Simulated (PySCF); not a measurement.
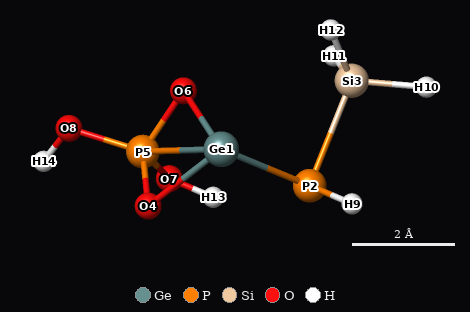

*The starting structure (ball-and-stick view, seen at a tilt; atoms are numbered from 1 in the order of the input). Sticks mark near contacts.*

GeSiP2H6O4: geometry relaxation

- system: GeSiP2H6O4
- method: PBE0-D3(BJ)/def2-SVP geometry optimisation, gas phase (PySCF 2.14.0)

**The program's output**
```
step   0  E = -3352.10169984  max force = 0.029343
step   1  E = -3352.10973567  max force = 0.006473
step   2  E = -3352.11016212  max force = 0.001417
step   3  E = -3352.11035586  max force = 0.001916
step   4  E = -3352.11039930  max force = 0.001453
step   5  E = -3352.11044068  max force = 0.000791
step   6  E = -3352.11046288  max force = 0.000976
step   7  E = -3352.11049876  max force = 0.000878
step   8  E = -3352.11052523  max force = 0.000982
step   9  E = -3352.11055092  max force = 0.000725
step  10  E = -3352.11057283  max force = 0.000750
step  11  E = -3352.11058963  max force = 0.000846
step  12  E = -3352.11059699  max force = 0.000561
step  13  E = -3352.11059878  max force = 0.000230
optimisation converged
```

**Trajectory as extended XYZ (Å, eV, eV/Å), 8 of the 14 frames kept, from step=0 to step=13**
```
14
Properties=species:S:1:pos:R:3:forces:R:3 step=0 energy=-91215.33333
Ge   -0.0636   -1.8868   -0.1418   -0.5300   0.1638   0.3624
P     1.1113   -0.2552   -1.3936   -0.7134   0.8226   0.2332
Si    2.5199    0.1728    0.2834    0.1152   0.0736  -0.0440
O    -1.9266   -1.0913   -0.7319    0.1535  -1.4001  -0.9058
P    -1.8383    0.0004    0.3084    0.2707   0.9503   0.1053
O    -0.6337   -0.3060    1.1786    1.1050  -0.8488   0.3181
O    -1.7328    1.4261   -0.3719   -1.4174   0.6310   0.8887
O    -3.0968    0.1532    1.2119   -1.5089   0.3694   0.4464
H     1.9274   -1.1803   -1.9980    0.7753  -0.8064  -0.6929
H     3.8650    0.2686   -0.3144    0.3623   0.0633  -0.1312
H     2.1428    1.4699    0.8561   -0.1027   0.3723   0.2351
H     2.6077   -0.8342    1.3667   -0.1359  -0.2791   0.1898
H    -1.0367    1.4763   -0.9995    1.3309   0.0679  -1.2628
H    -3.8519    0.5720    0.7604    0.2954  -0.1796   0.2579
14
Properties=species:S:1:pos:R:3:forces:R:3 step=2 energy=-91215.56360
Ge   -0.0359   -1.8871   -0.1385   -0.0257  -0.0565   0.0151
P     1.0881   -0.1661   -1.4290    0.0108  -0.0123  -0.0139
Si    2.4913    0.3149    0.2709   -0.0221   0.0135   0.0168
O    -1.9171   -1.2287   -0.7067    0.0400  -0.0233   0.0204
P    -1.8408   -0.0550    0.2920   -0.0401   0.0487   0.0050
O    -0.6037   -0.3922    1.1510   -0.0002   0.0084   0.0217
O    -1.7476    1.3515   -0.4568   -0.0729   0.0118   0.0416
O    -3.1143    0.1394    1.2182    0.0565  -0.0232  -0.0455
H     1.9727   -1.0392   -2.1317   -0.0152   0.0471  -0.0265
H     3.8729    0.4878   -0.2702    0.0074  -0.0067   0.0063
H     2.0494    1.5842    0.9156   -0.0109  -0.0076   0.0010
H     2.5197   -0.7644    1.3119    0.0139  -0.0088  -0.0026
H    -1.0479    1.3340   -1.1362    0.0531  -0.0213  -0.0413
H    -3.8352    0.6159    0.7856    0.0053   0.0303   0.0019
14
Properties=species:S:1:pos:R:3:forces:R:3 step=4 energy=-91215.57006
Ge   -0.0305   -1.9065   -0.1195   -0.0228  -0.0099  -0.0104
P     1.0616   -0.1671   -1.4250    0.0050   0.0116   0.0324
Si    2.4555    0.3085    0.2852    0.0039   0.0194  -0.0108
O    -1.9096   -1.2552   -0.6741   -0.0015  -0.0398  -0.0013
P    -1.8200   -0.0543    0.2918    0.0386   0.0363  -0.0129
O    -0.5831   -0.3858    1.1541    0.0250  -0.0062   0.0074
O    -1.7176    1.3290   -0.4966   -0.0307  -0.0159  -0.0004
O    -3.0837    0.1793    1.2171   -0.0747  -0.0013  -0.0086
H     1.9556   -0.9829   -2.1770    0.0139  -0.0122  -0.0155
H     3.8315    0.5440   -0.2473    0.0008   0.0017  -0.0018
H     1.9657    1.5364    0.9720    0.0026   0.0031   0.0023
H     2.5293   -0.8052    1.2877   -0.0090  -0.0099  -0.0018
H    -1.0148    1.2750   -1.1756    0.0223   0.0123  -0.0035
H    -3.7883    0.6799    0.7834    0.0266   0.0109   0.0247
14
Properties=species:S:1:pos:R:3:forces:R:3 step=6 energy=-91215.57179
Ge   -0.0418   -1.9256   -0.1190    0.0065   0.0283  -0.0127
P     1.0571   -0.1732   -1.4129   -0.0006  -0.0148  -0.0067
Si    2.4506    0.3117    0.2934    0.0018  -0.0286   0.0020
O    -1.9148   -1.2730   -0.6702    0.0014   0.0136   0.0118
P    -1.8210   -0.0617    0.2853   -0.0097  -0.0122   0.0212
O    -0.5882   -0.3991    1.1535   -0.0130   0.0133  -0.0176
O    -1.7098    1.3156   -0.5109    0.0193  -0.0069  -0.0230
O    -3.0913    0.1872    1.2004    0.0181  -0.0502  -0.0082
H     1.9556   -0.9682   -2.1846   -0.0108   0.0064   0.0165
H     3.8225    0.5666   -0.2413   -0.0028   0.0017  -0.0006
H     1.9497    1.5282    0.9923    0.0010   0.0018  -0.0005
H     2.5358   -0.8138    1.2825    0.0035   0.0133   0.0044
H    -0.9870    1.2642   -1.1716   -0.0156   0.0015   0.0204
H    -3.7657    0.7360    0.7793    0.0008   0.0328  -0.0069
14
Properties=species:S:1:pos:R:3:forces:R:3 step=7 energy=-91215.57276
Ge   -0.0508   -1.9343   -0.1223    0.0225   0.0197   0.0019
P     1.0566   -0.1761   -1.4016   -0.0040  -0.0095  -0.0197
Si    2.4526    0.3099    0.3014    0.0003  -0.0246   0.0076
O    -1.9184   -1.2826   -0.6757    0.0018   0.0330   0.0111
P    -1.8274   -0.0682    0.2772   -0.0317  -0.0421   0.0259
O    -0.5990   -0.4078    1.1512   -0.0175   0.0172  -0.0188
O    -1.7103    1.3078   -0.5192    0.0322   0.0155  -0.0170
O    -3.1066    0.1832    1.1797    0.0312  -0.0451  -0.0158
H     1.9557   -0.9627   -2.1808   -0.0117   0.0052   0.0148
H     3.8213    0.5701   -0.2389   -0.0014  -0.0017   0.0007
H     1.9520    1.5261    1.0015   -0.0018  -0.0014  -0.0013
H     2.5436   -0.8142    1.2910    0.0054   0.0109   0.0046
H    -0.9697    1.2635   -1.1613   -0.0252  -0.0054   0.0117
H    -3.7484    0.7803    0.7738   -0.0002   0.0285  -0.0058
14
Properties=species:S:1:pos:R:3:forces:R:3 step=9 energy=-91215.57418
Ge   -0.0556   -1.9357   -0.1262    0.0243  -0.0099   0.0275
P     1.0626   -0.1762   -1.3872   -0.0089   0.0133  -0.0166
Si    2.4586    0.2990    0.3184    0.0001   0.0109   0.0027
O    -1.9170   -1.2905   -0.6929   -0.0062   0.0216   0.0018
P    -1.8407   -0.0757    0.2601   -0.0238  -0.0373  -0.0162
O    -0.6187   -0.4104    1.1440    0.0063   0.0002   0.0000
O    -1.7190    1.3025   -0.5325    0.0174   0.0269   0.0112
O    -3.1373    0.1688    1.1379   -0.0063   0.0004  -0.0106
H     1.9595   -0.9614   -2.1682    0.0027  -0.0068  -0.0014
H     3.8275    0.5529   -0.2241    0.0026  -0.0049   0.0040
H     1.9640    1.5212    1.0130   -0.0019  -0.0033   0.0005
H     2.5456   -0.8175    1.3157   -0.0010  -0.0072  -0.0006
H    -0.9602    1.2690   -1.1528   -0.0115  -0.0067  -0.0110
H    -3.7177    0.8491    0.7710    0.0063   0.0029   0.0086
14
Properties=species:S:1:pos:R:3:forces:R:3 step=11 energy=-91215.57524
Ge   -0.0482   -1.9294   -0.1229    0.0056  -0.0040   0.0210
P     1.0717   -0.1728   -1.3848   -0.0038   0.0103  -0.0039
Si    2.4572    0.2873    0.3342   -0.0003   0.0149  -0.0033
O    -1.9094   -1.2926   -0.7096   -0.0115  -0.0035   0.0001
P    -1.8484   -0.0780    0.2425   -0.0024   0.0111  -0.0435
O    -0.6305   -0.4037    1.1360    0.0214  -0.0195   0.0112
O    -1.7237    1.3047   -0.5447   -0.0062  -0.0024   0.0197
O    -3.1592    0.1598    1.0997   -0.0217   0.0153   0.0061
H     1.9688   -0.9660   -2.1573    0.0077  -0.0052  -0.0039
H     3.8355    0.5243   -0.1913    0.0018  -0.0012   0.0028
H     1.9670    1.5136    1.0245    0.0017  -0.0002   0.0019
H     2.5202   -0.8306    1.3323   -0.0040  -0.0087  -0.0024
H    -0.9638    1.2733   -1.1627    0.0077   0.0005  -0.0119
H    -3.6857    0.9049    0.7801    0.0039  -0.0073   0.0061
14
Properties=species:S:1:pos:R:3:forces:R:3 step=13 energy=-91215.57548
Ge   -0.0455   -1.9290   -0.1202    0.0012   0.0066   0.0027
P     1.0742   -0.1727   -1.3870    0.0011  -0.0024  -0.0002
Si    2.4513    0.2850    0.3396   -0.0011  -0.0017   0.0001
O    -1.9087   -1.2940   -0.7138   -0.0038   0.0006   0.0019
P    -1.8484   -0.0779    0.2355   -0.0051   0.0055  -0.0118
O    -0.6321   -0.4043    1.1327    0.0052  -0.0086   0.0013
O    -1.7185    1.3055   -0.5498   -0.0020  -0.0059   0.0020
O    -3.1624    0.1627    1.0880    0.0014   0.0016   0.0032
H     1.9753   -0.9676   -2.1540    0.0005   0.0014   0.0010
H     3.8351    0.5167   -0.1737   -0.0002   0.0004  -0.0002
H     1.9611    1.5107    1.0307    0.0009   0.0003   0.0005
H     2.5015   -0.8381    1.3334   -0.0002   0.0005   0.0004
H    -0.9599    1.2720   -1.1697    0.0025   0.0014   0.0003
H    -3.6714    0.9261    0.7845   -0.0004   0.0004  -0.0012
```

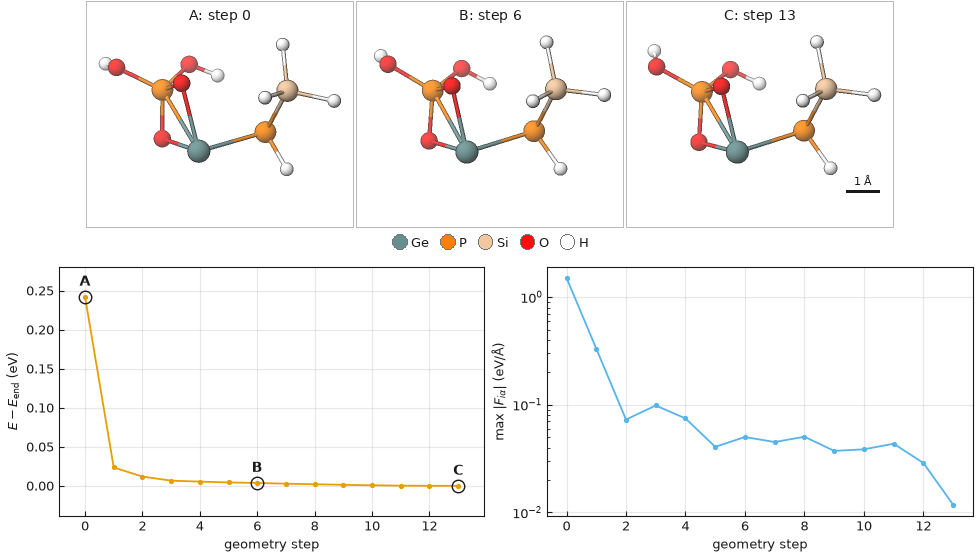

*Frames of the relaxation (ball-and-stick view, seen at a tilt) above the curves, on which the letters mark them (steps are counted from 0).*

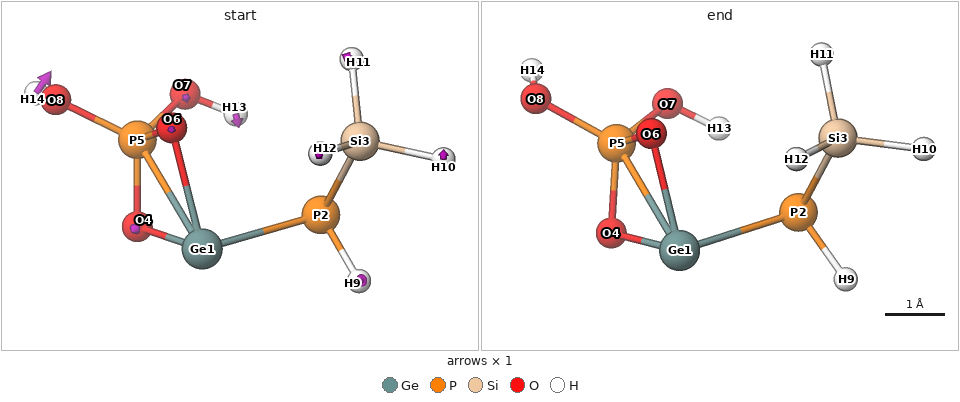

*Before (left) and after (right) the relaxation, at one scale (ball-and-stick view, seen at a tilt). The pink arrows give the displacements, at true length.*

The atom that moves furthest after the best rigid fit is H14 (0.47 Å). By element the largest moves are H 0.47 Å, O 0.21 Å, Ge 0.08 Å, P 0.08 Å, Si 0.07 Å. Distances before and after: Ge1–O6 2.137 → 2.059 Å, Ge1–P2 2.368 → 2.438 Å, Ge1–O4 2.110 → 2.056 Å, P2–H9 1.374 → 1.426 Å. Among the angles that change: Ge1–P2–H9 93.6° → 99.7°, P2–Si3–H12 117.2° → 112.1°, O4–P5–O6 107.2° → 102.8°. After 13 geometry steps the energy has fallen by 0.242 eV. The largest force component goes from 1.5 to 0.012 eV/Å. (Atoms are counted from 1 in the order of the input.)

The run was set up as follows.

**Input file**
```
{"job": {"xc": "PBE0", "basis": "def2-SVP", "d3": "d3bj", "grid": 2, "kind": "geom", "shake": 0.01}, "charge": 0, "multiplicity": 1}
Ge    -0.063606    -1.886758    -0.141825
P      1.111281    -0.255214    -1.393624
Si     2.519901     0.172794     0.283405
O     -1.926653    -1.091250    -0.731876
P     -1.838322     0.000355     0.308348
O     -0.633697    -0.306047     1.178646
O     -1.732793     1.426060    -0.371896
O     -3.096847     0.153197     1.211859
H      1.927433    -1.180327    -1.997983
H      3.864965     0.268605    -0.314433
H      2.142802     1.469906     0.856141
H      2.607687    -0.834192     1.366731
H     -1.036723     1.476284    -0.999481
H     -3.851905     0.571981     0.760398
```

The first line tells a small driver script what to run in PySCF; the rest is the geometry in Å.

Launch command:
```bash
OMP_NUM_THREADS=1 python <driver script> task.json out
```

**Summary**

```json
{"quantity": "outcome", "value": "converged"}
{"quantity": "total energy", "value": "−3352.110599 hartree"}
{"quantity": "dipole moment", "value": "1.54 D"}
{"quantity": "point group", "value": "C1"}
{"quantity": "hardware", "value": "1 CPU thread, shared host"}
{"quantity": "wall time", "value": "5.9 min"}
{"quantity": "peak memory", "value": "0.9 GiB"}
```

Hardware used: one thread of AMD EPYC 7R43. The machine was shared with other jobs.
